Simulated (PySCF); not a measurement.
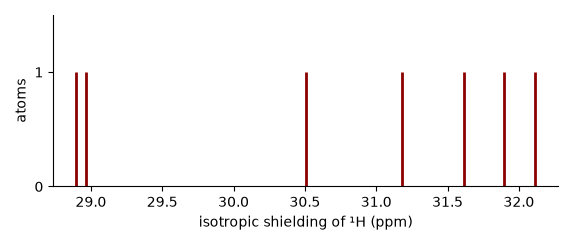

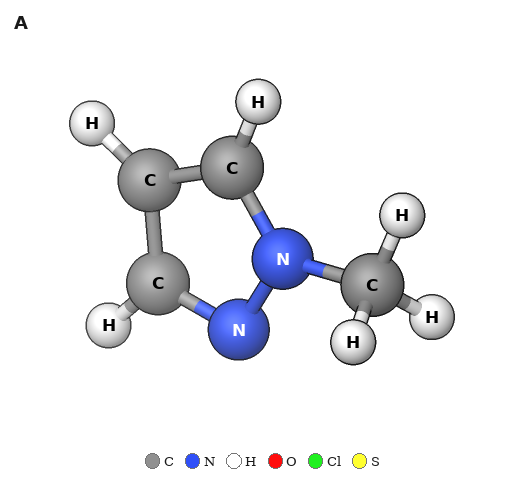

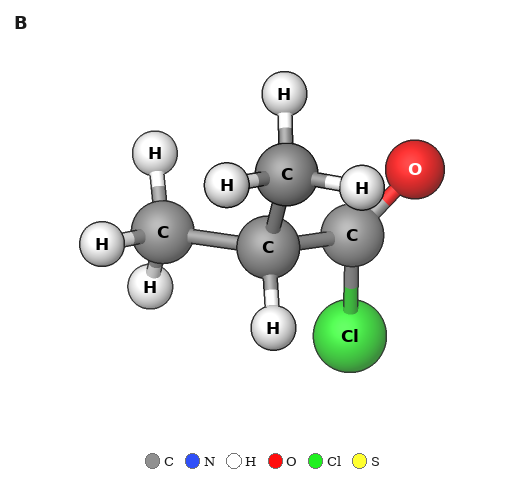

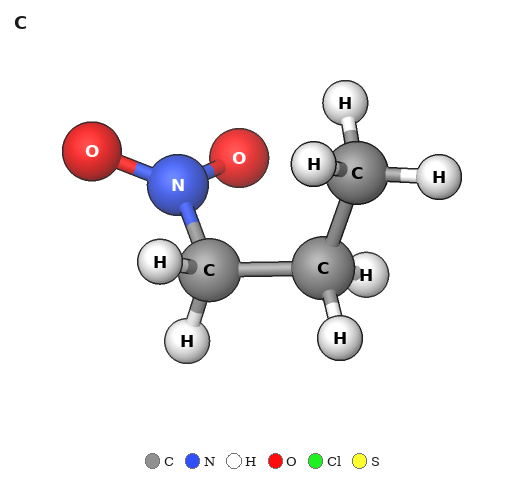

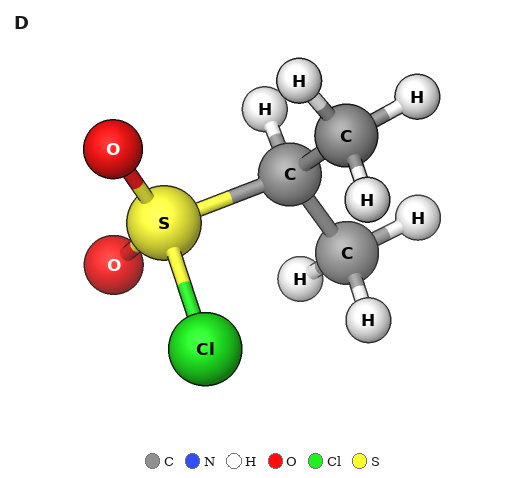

The sticks are computed shieldings of one of the molecules, for one fixed geometry (PBE0-D3(BJ)/def2-SVP) without averaging over rotations. Low shielding means a high chemical shift. Method: GIAO PBE0/STO-3G NMR shielding, non-relativistic, gas phase (PySCF 2.14.0).

Which molecule gives this pattern?

C, `CCC[N+](=O)[O-]`. Its 7 H atoms give lines at 28.90, 28.96, 30.51, 31.18, 31.62, 31.89, 32.11 ppm.

Cost: 4 timed runs behind this (PBE0/STO-3G NMR shielding; inputs of 12 to 14 atoms) needed 2.8 to 4.8 s of wall time each, on one thread of Arm Neoverse V1. The hosts were shared with other jobs, which can slow a run.
